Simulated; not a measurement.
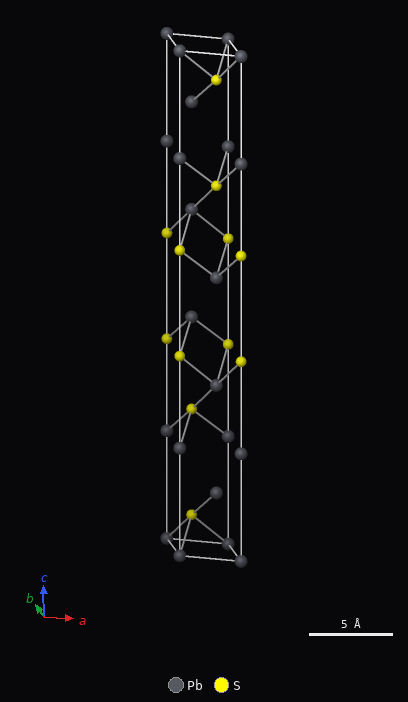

Figure 1. The structure (ball-and-stick view of the cell 3 times as large as that of the calculation, set on its symmetry axes, seen slightly off an axis). Near neighbours in the crystal (not all of them lie inside the picture): Pb has 6 S at 2.99 Å; Pb has 3 S at 2.92 Å; S has 6 Pb at 2.92 to 2.99 Å.

# Run report: Pb3S2, single-point calculation

The run: single-point calculation of Pb3S2 (R-3m, 5 atoms in the cell). Method and program: DFT, r2SCAN, plane waves, PAW, no spin polarisation.

The structure was made by swapping elements on the sites of another compound; it need not be a known phase.

### The program's output
```
basis.fft_grid_basis auto: the FFT boxes are laid along the combinations [[1, 0, -1], [0, 1, -1], [0, 0, 1]] of the cell's own vectors, 3.907, 3.907 and 10.818 Å long. The dense box has 30×30×80 points. Along the cell's own vectors, as sized, it would have 80×80×80, 7.11 times as many. Of the 12 symmetry operations that the crystal satisfies within crystal.symmetry.tolerance (time reversal apart; of a slab, those that keep its plane) the dense box along the cell's own vectors carries 12, and the one as laid loses 8 of those. basis.fft_grid_basis: typed keeps the cell's own vectors: state it where this run's energies or levels are differenced outside the engine with another run's, or held beside a run that keeps those vectors.
Engine: dft, aarch64-unknown-linux-gnu
Pseudopotentials: kind: paw
Pseudopotential: Pb, paw, valence charge 14, recommended cutoff 500 eV (meta_gga), Pb.paw
Pseudopotential: S, paw, valence charge 6, recommended cutoff 500 eV (meta_gga), S.paw
Functional definition: r2SCAN
  parameter k0 = 0.174
  parameter k1 = 0.065
  parameter a1 = 4.9479
  exchange = r2scan_x(k0 = k0, k1 = k1, a1 = a1)
  correlation = r2scan_c
Crystal: 5 atoms, lattice volume = 139.855 Å³
Basis set: ecut = 500 eV, 3501 PW (Γ), FFT grids on a1−a3, a2−a3, a3, exchange–correlation on 120×120×320 points (64 copies of the dense FFT grid, shifted against one another)
Bands: 33, of which v1, the nominal top of the filled ones, is band 27 counted from 1 (26 counted from 0)
Symmetry: 12 space group operations
Space group: R-3m (ITA 166), of the structure as read, at distance tolerance 5.2e-5 Å
k-points: 189 of 1728
Non-local potential: Pb, projectors of the file, l = 0: 2, l = 1: 2, l = 2: 2, l = 3: 2
Non-local potential: S, projectors of the file, l = 0: 2, l = 1: 2, l = 2: 2
PAW form: soft (Blöchl's): semilocal exchange-correlation on the pseudo side does not see the compensation charge
PAW frozen core: Pb, regenerated for the run's functional (the file was generated under x = pbe(κ = 0.804, μ = 0.2195149727645171), c = pbe(β = 0.06672455060314922))
PAW frozen core: S, regenerated for the run's functional (the file was generated under x = pbe(κ = 0.804, μ = 0.2195149727645171), c = pbe(β = 0.06672455060314922))
PAW one-centre angular grid: Pb, 590 points (default); XC on 160 Gauss nodes
PAW one-centre angular grid: S, 302 points (default); XC on 160 Gauss nodes
Initial density: superposition of atomic densities (neutral atoms: chi_scale 0, normalization atom), corrected by the library's trained network
Initial wavefunctions: pseudopotential atomic-orbital guess
Functional: x = r2scan, c = r2scan; τ floored in thin density (d = 2e-4 eV/Å³)
SCF iter   1: F=—  HF=-37575.881387 eV  |F-HF|=—  |Δ(HF+E_count)|=         —  Δρ=6.75e-3  dr2=1.11e-1  dr2_τ=4.79e-3  ethr=1.77e-3  ⟨swp⟩=7.8  Hψ=31041  notcnv=0
preconditioner: auto → Kerker (q_TF=auto, 2.328 Å⁻¹)  [metal: Δε(μ)=0.006 eV  Ē_g=15.182 eV  σ=0.100 eV  W_gap=0.04  n_scr=36 (ndim 8)  ℏωp=23.1 eV  f_vac=0.000  D(μ)=2.69/eV (n_scr^D=6)]
SCF iter   2: F=—  HF=-37575.888713 eV  |F-HF|=—  |Δ(HF+E_count)|=   7.33e-3  Δρ=3.57e-3  dr2=4.67e-2  dr2_τ=2.93e-4  ethr=2.06e-4  ⟨swp⟩=1.9  Hψ=8374  notcnv=0  defer=177
SCF iter   3: F=—  HF=-37575.885380 eV  |F-HF|=—  |Δ(HF+E_count)|=   3.33e-3  Δρ=8.27e-4  dr2=7.06e-3  dr2_τ=9.37e-5  ethr=8.64e-5  ⟨swp⟩=2.6  Hψ=11032  notcnv=0  defer=177
SCF iter   4: F=—  HF=-37575.885358 eV  |F-HF|=—  |Δ(HF+E_count)|=   2.17e-5  Δρ=3.35e-4  dr2=1.65e-3  dr2_τ=1.61e-5  ethr=1.31e-5  ⟨swp⟩=1.5  Hψ=6115  notcnv=0  defer=177
SCF iter   5: F=—  HF=-37575.885324 eV  |F-HF|=—  |Δ(HF+E_count)|=   3.42e-5  Δρ=1.69e-4  dr2=1.21e-4  dr2_τ=4.77e-6  ethr=3.06e-6  ⟨swp⟩=2.0  Hψ=6499  notcnv=0  defer=177
SCF iter   6: F=—  HF=-37575.885335 eV  |F-HF|=—  |Δ(HF+E_count)|=   1.11e-5  Δρ=6.55e-5  dr2=1.60e-5  dr2_τ=1.19e-7  ethr=2.23e-7  ⟨swp⟩=2.0  Hψ=7817  notcnv=0  defer=177
SCF iter   7: F=—  HF=-37575.885192 eV  |F-HF|=—  |Δ(HF+E_count)|=   1.42e-4  Δρ=2.06e-5  dr2=5.98e-7  dr2_τ=1.56e-8  ethr=2.96e-8  ⟨swp⟩=2.9  Hψ=11341  notcnv=0  defer=224
SCF iter   8: F=-37575.885193 eV  HF=-37575.885193 eV  |F-HF|=1.45e-8  |Δ(HF+E_count)|=   1.87e-7  Δρ=6.41e-6  dr2=9.59e-8  dr2_τ=2.94e-9  ethr=1.85e-10  ⟨swp⟩=10.6  Hψ=34010  notcnv=0
SCF 1 converged in 8 iterations: F = -37575.885193 eV  dr2 = 9.59e-8
  greatest PAW one-centre occupation: 0.980 electrons in one spin orbital (limit 2), on the Pb atom at site 0 (counted from 0), in its partial waves of l = 2
```

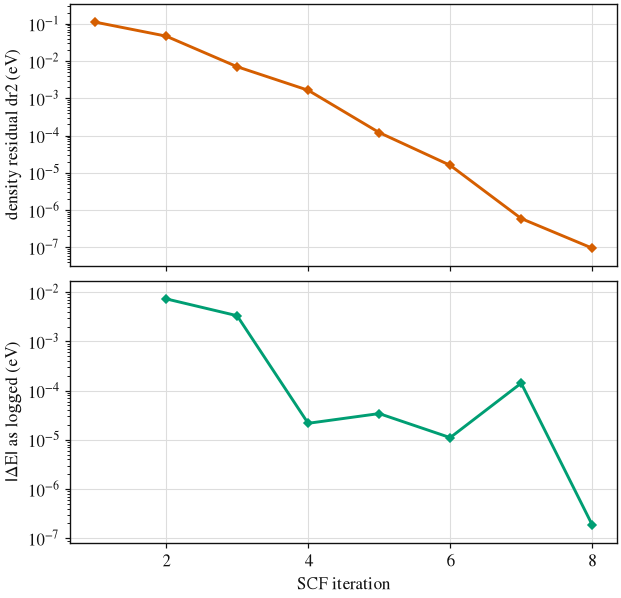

Figure 2. Convergence of the self-consistent field: density residual dr2 and size of the energy change against the SCF iteration. The residual falls at every step.

```
SCF converged after 8 iterations
Free energy (F): -37575.885193 eV
Harris-Foulkes:  -37575.885193 eV  (|F-HF|=1.45e-8)
Internal energy: -37575.871547 eV  (E = F + TS)
E sigma→0 (E₀):  -37575.878370 eV
Entropy (-TS):   -0.013646 eV (-2.729 meV/atom)
Fermi energy:    8.889918 eV
--- Per-component energies (eV) ---
  E_band       = -209.109515
  E_kinetic    = 1071.888554
  E_local      = -3578.414661  (includes V_loc(G=0)·N_el)
  E_nonlocal   = 1109.185288
  E_hartree    = 1402.107997
  E_xc         = -806.779496
  E_vxc        = -621.796219  (∫ρ·V_xc dr)
  E_paw        = -32516.867746  (= ΣΔE_a)
  E_vpaw       = -1034.644346  (= ΣTr[D̂ρ^β])
  E_aug_tail   = 0.000058  (compensation charges beyond the density's cutoff)
  E_vtau       = 40.459155  (kinetic-family band-sum trace: ∫τ·v_τ [+ j·A + Jᵃ·Aᵃ] dr)
  E_ewald      = -4259.668514
  E_core_change = 2.676974  (= ΣΔE_core)
  E_smearing   = -0.013646  (= −TS)
  E_closure    = 0.000000  (closes the sum)
  Σ components = -37575.885193   (vs F -37575.885193, Δ=0.00e0)
--- Forces (eV/Å), atoms counted from 1 ---
  atom   1  Pb     0.00000000    -0.00000000     0.00000000
  atom   2  Pb    -0.00000000     0.00000000     0.06800338
  atom   3  Pb    -0.00000000    -0.00000000    -0.06800338
  atom   4  S      0.00000000     0.00000000     0.00371069
  atom   5  S      0.00000000    -0.00000000    -0.00371069
  max |Σ_I F_I| component: 1.39e-17 eV/Å
--- Stress (GPa, compression-positive) ---
       -1.065346       0.000000      -0.000000
        0.000000      -1.065346       0.000000
       -0.000000       0.000000      -0.998729
  P = ⅓ Tr σ = -1.0431 GPa (-10.431 kbar)
--- Band table (eV; the first three rows and the last of 189) ---
  k-point 0: bands = ["-9.1729", "-9.1729", "-9.1687", "-9.1579", "-9.1578", "-9.1578", "-9.1152", "-9.1152", "-9.1096", "-9.1096", "-9.0970", "-9.0721", "-9.0721", "-9.0396", "-9.0396", "-5.8089", "-5.3396", "-1.7860", "0.3494", "0.6390", "6.2413", "6.6256", "6.6256", "6.7039", "6.7707", "6.7707", "10.3074", "10.8502", "12.1869", "12.1870", "12.4501", "12.4501", "14.1480"]
  k-point 1: bands = ["-9.1825", "-9.1690", "-9.1627", "-9.1596", "-9.1518", "-9.1512", "-9.1178", "-9.1126", "-9.1117", "-9.1069", "-9.0952", "-9.0758", "-9.0716", "-9.0461", "-9.0404", "-5.7448", "-5.2786", "-1.6997", "0.3510", "0.6706", "5.9434", "6.0116", "6.5288", "6.7327", "6.7800", "7.2045", "9.9007", "10.9958", "11.9010", "11.9389", "12.5445", "12.7514", "13.2844"]
  k-point 2: bands = ["-9.1999", "-9.1691", "-9.1613", "-9.1510", "-9.1397", "-9.1334", "-9.1259", "-9.1219", "-9.1079", "-9.0981", "-9.0908", "-9.0730", "-9.0700", "-9.0611", "-9.0426", "-5.5595", "-5.1066", "-1.4439", "0.3280", "0.7517", "5.3323", "5.4324", "6.3059", "6.5547", "6.6046", "7.3991", "9.3902", "10.5125", "11.6255", "11.7089", "12.1290", "12.8931", "13.1418"]
  k-point 188: bands = ["-9.1723", "-9.1723", "-9.1693", "-9.1582", "-9.1582", "-9.1569", "-9.1150", "-9.1150", "-9.1106", "-9.1106", "-9.0973", "-9.0715", "-9.0715", "-9.0397", "-9.0397", "-5.7753", "-5.3947", "-1.1387", "-1.0599", "1.6951", "5.1115", "6.6185", "6.6185", "6.7790", "6.7790", "8.1498", "9.1022", "11.8903", "11.8903", "12.3735", "12.6083", "13.1723", "13.1723"]
```

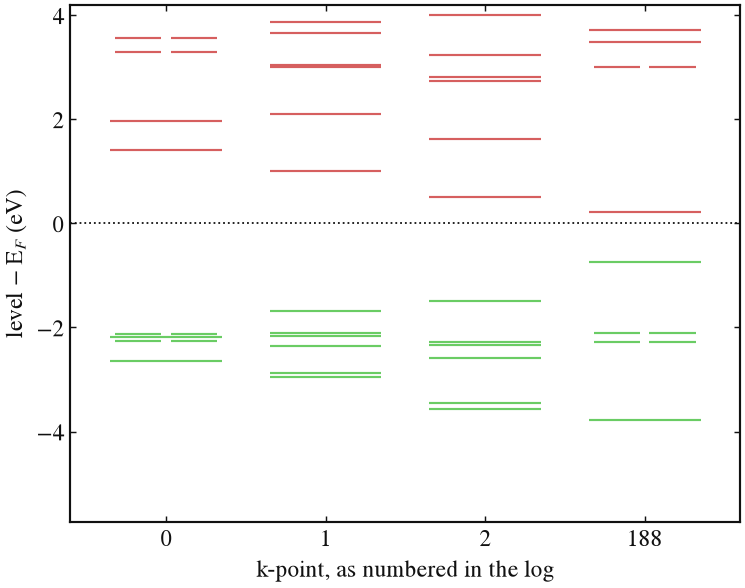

Figure 3. Kohn–Sham levels near the Fermi level (dotted) at the few k-points that the log prints; levels within 0.02 eV of each other stand side by side. The system is metallic on the full mesh.

The run was set up as follows.

### Input
```yaml
crystal:
  lattice:
    - [1.9534028404, 1.1277976558, 10.5804199922]
    - [-1.9534028404, 1.1277976558, 10.5804199922]
    - [0.0, -2.2555953115, 10.5804199922]
  atoms:
    - { symbol: Pb, position: [0.0, 0.0, 0.0] }
    - { symbol: Pb, position: [0.2130788002, 0.2130788002, 0.2130788002] }
    - { symbol: Pb, position: [0.7869211998, 0.7869211998, 0.7869211998] }
    - { symbol: S, position: [0.3953074509, 0.3953074509, 0.3953074509] }
    - { symbol: S, position: [0.6046925491, 0.6046925491, 0.6046925491] }
kpoints:
  mp_grid: { grid: [12, 12, 12] }
hamiltonian:
  xc: r2scan
scf:
  occupations: { method: gaussian, width: 0.1 }
output:
  forces: true
  eigenvalues: true
  stress: true
```

Launch command:
```bash
dft run input.yaml --threads 1 --pin off --max-ram 2560MiB --backend cpu --events-out ev --progress --plain --runs-dir out
```

### Key numbers

| quantity | value |
| --- | --- |
| outcome | converged |
| space group (tolerance 0.01 Å) | R-3m (166) |
| electrons treated | 54 |
| free energy | −37575.8852 eV |
| Fermi energy | 8.890 eV |
| gap on the k-point mesh | none (metallic) |
| pressure | −1.04 GPa |
| largest force (length of the vector) | 0.068 eV/Å |
| hardware | 1 thread of Arm Neoverse V1, 112 GiB of memory available, shared host |
| wall time | 1.8 min |
| peak memory | 1.1 GiB |

### Notes

Settings chosen away from the usual ones: hamiltonian.xc set to r2scan (from pbe); basis.ecutwfc removed. Spin–orbit coupling is left out, which matters for Pb.
